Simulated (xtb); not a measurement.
# C2H5B (BH2(vinyl)): GFN1-xTB

What is the vertical ionisation energy of C2H5B (BH2(vinyl)) at GFN1-xTB? 

The calculation is run with xtb 6.7.1.

7 further runs of the same task are left out: 7 set aside as unsound or not needed.

## Step 1: Starting point

C2H5B has 8 atoms, charge 0, and is taken as a singlet. SMILES: `[H]B([H])C=C`. Geometry: relaxed at GFN2-xTB.

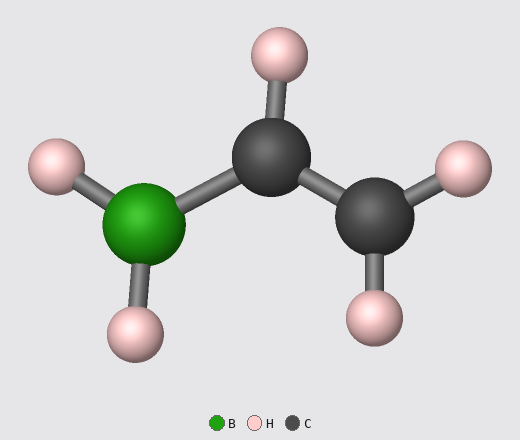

Viewed from a chosen angle; boron green, hydrogen pink, carbon dark grey.

## Step 2: Energy and forces at GFN1-xTB

Input file .CHRG:

```
0
```

Input file .UHF:

```
0
```

Input file geom.xyz:

```xyz
8
BH2(vinyl)
B      0.68005000     1.04348000    -0.40491000
H      1.35205000     1.36419000    -1.30590000
H      0.48575000     1.79066000     0.47318000
C      0.05137000    -0.36526000    -0.36380000
C     -0.71400000    -0.80401000     0.63768000
H      0.22914000    -1.05758000    -1.18116000
H     -0.93757000    -0.17746000     1.48685000
H     -1.14677000    -1.79402000     0.65807000
```

Started as:

```console
$ xtb geom.xyz --grad --json --gfn 1 > run.log
```

Standard output:

```text
* xtb version 6.7.1
[...]
          :  # basis functions                  22          :
[...]
          :  # electrons                        16          :
[...]
          :  Hamiltonian                  GFN1-xTB          :
[...]
          :  net charge                          0          :
          :  unpaired electrons                  0          :
[...]
   *** convergence criteria satisfied after 9 iterations ***
[...]
         ::                     SUMMARY                     ::
         :::::::::::::::::::::::::::::::::::::::::::::::::::::
         :: total energy              -8.249931817500 Eh    ::
         :: gradient norm              0.018149198710 Eh/a0 ::
         :: HOMO-LUMO gap              3.772712944540 eV    ::
         ::.................................................::
         :: SCC energy                -8.393023634832 Eh    ::
         :: -> electrostatic           0.001937384055 Eh    ::
         :: repulsion energy           0.144810664611 Eh    ::
         :: dispersion energy         -0.001718847280 Eh    ::
         :: halogen bond corr.         0.000000000000 Eh    ::
         :: add. restraining           0.000000000000 Eh    ::
         :: total charge              -0.000000000000 e     ::
         :::::::::::::::::::::::::::::::::::::::::::::::::::::
[...]
         8        2.0000           -0.4520773             -12.3017 (HOMO)
         9                         -0.3134327              -8.5289 (LUMO)
[...]
     #   Z sym  total        # sym  WBO       # sym  WBO       # sym  WBO
 ---------------------------------------------------------------------------
     1   5      3.180 --     4      1.094     2      0.974     3      0.971
                             5      0.120
     2   1      0.999 --     1      0.974
     3   1      0.996 --     1      0.971
     4   6      3.972 --     5      1.899     1      1.094     6      0.972
     5   6      3.987 --     4      1.899     8      0.980     7      0.980
                             1      0.120
     6   1      1.006 --     4      0.972
     7   1      1.008 --     5      0.980
     8   1      1.007 --     5      0.980
 ---------------------------------------------------------------------------
[...]
          | TOTAL ENERGY               -8.249931817500 Eh   |
          | GRADIENT NORM               0.018149198710 Eh/α |
          | HOMO-LUMO GAP               3.772712944540 eV   |
           -------------------------------------------------
[...]
```

Standard error:

```text
normal termination of xtb
```

It took 0.027 s on 1 thread of Arm Neoverse N1, shared host.

## Step 3: The doublet cation at the same level

Input file coord:

```
$coord
      1.285108251052      1.971891416524     -0.765169005122  b
      2.555004206800      2.577945481953     -2.467793346149  h
      0.917934465037      3.383856982322      0.894180607650  h
      0.097075231022     -0.690241364281     -0.687482364139  c
     -1.349264452983     -1.519358701460      1.205040555151  c
      0.433011844197     -1.998536554882     -2.232068909363  h
     -1.771750522665     -0.335350798076      2.809739288400  h
     -2.167081227937     -3.390206462101      1.243572070832  h
$end
```

Started as:

```console
$ xtb --grad --gfn1 -c 1 -u 1 -- coord | tee xtb.out
```

Standard output:

```text
* xtb version 6.7.1
[...]
[WARNING] Please study the warnings concerning your input carefully
-1- prog_main_parseArguments: The use of '--gfn1' is discouraged, please use '--gfn 1' next time
########################################################################
[...]
          :  # basis functions                  22          :
[...]
          :  # electrons                        15          :
[...]
          :  Hamiltonian                  GFN1-xTB          :
[...]
          :  net charge                          1          :
          :  unpaired electrons                  1          :
[...]
   *** convergence criteria satisfied after 16 iterations ***
[...]
         ::                     SUMMARY                     ::
         :::::::::::::::::::::::::::::::::::::::::::::::::::::
         :: total energy              -7.671686125828 Eh    ::
         :: gradient norm              0.043179762491 Eh/a0 ::
         :: HOMO-LUMO gap              3.692421985731 eV    ::
         ::.................................................::
         :: SCC energy                -7.814777943155 Eh    ::
         :: -> electrostatic           0.123693473879 Eh    ::
         :: repulsion energy           0.144810664608 Eh    ::
         :: dispersion energy         -0.001718847280 Eh    ::
         :: halogen bond corr.         0.000000000000 Eh    ::
         :: add. restraining           0.000000000000 Eh    ::
         :: total charge               1.000000000627 e     ::
         :::::::::::::::::::::::::::::::::::::::::::::::::::::
[...]
         8        1.3260           -0.7032798             -19.1372 (HOMO)
         9                         -0.5675858             -15.4448 (LUMO)
[...]
     #   Z sym  total        # sym  WBO       # sym  WBO       # sym  WBO
 ---------------------------------------------------------------------------
     1   5      2.808 --     4      1.008     2      0.814     3      0.778
                             5      0.157
     2   1      0.836 --     1      0.814
     3   1      0.844 --     1      0.778
     4   6      3.804 --     5      1.898     1      1.008     6      0.850
     5   6      3.879 --     4      1.898     7      0.915     8      0.886
                             1      0.157
     6   1      0.912 --     4      0.850
     7   1      0.956 --     5      0.915
     8   1      0.929 --     5      0.886
 ---------------------------------------------------------------------------
[...]
          | TOTAL ENERGY               -7.671686125828 Eh   |
          | GRADIENT NORM               0.043179762491 Eh/α |
          | HOMO-LUMO GAP               3.692421985731 eV   |
           -------------------------------------------------
[...]
```

Standard error:

```text
normal termination of xtb
```

Run time: 0.027 s. Hardware: 1 thread of Arm Neoverse N1, shared host.

## Step 4: Outcome

Level: GFN1-xTB.

```
                                          quantity         value
                       singlet C2H5B: total energy   -8.24993 Eh
                      singlet C2H5B: dipole moment        1.24 D
                        singlet C2H5B: HOMO energy     -12.30 eV
                        singlet C2H5B: LUMO energy      -8.53 eV
                      singlet C2H5B: HOMO–LUMO gap       3.77 eV
                  singlet C2H5B: dispersion energy  -4.51 kJ/mol
           singlet C2H5B: largest force on an atom    0.672 eV/Å
                      doublet cation: total energy   -7.67169 Eh
       doublet cation: HOMO energy (partly filled)     -19.14 eV
                       doublet cation: LUMO energy     -15.44 eV
                 doublet cation: dispersion energy  -4.51 kJ/mol
          doublet cation: largest force on an atom    1.224 eV/Å
vertical ionisation energy (to the doublet cation)     15.735 eV
```

The vertical ionisation energy comes to 15.73 eV (1518 kJ/mol). The largest force (singlet C2H5B) is 0.67 eV/Å: the shape isn't a stationary point for this species at this level. No empirical shift is applied, and without it xTB methods put this difference several eV too high.
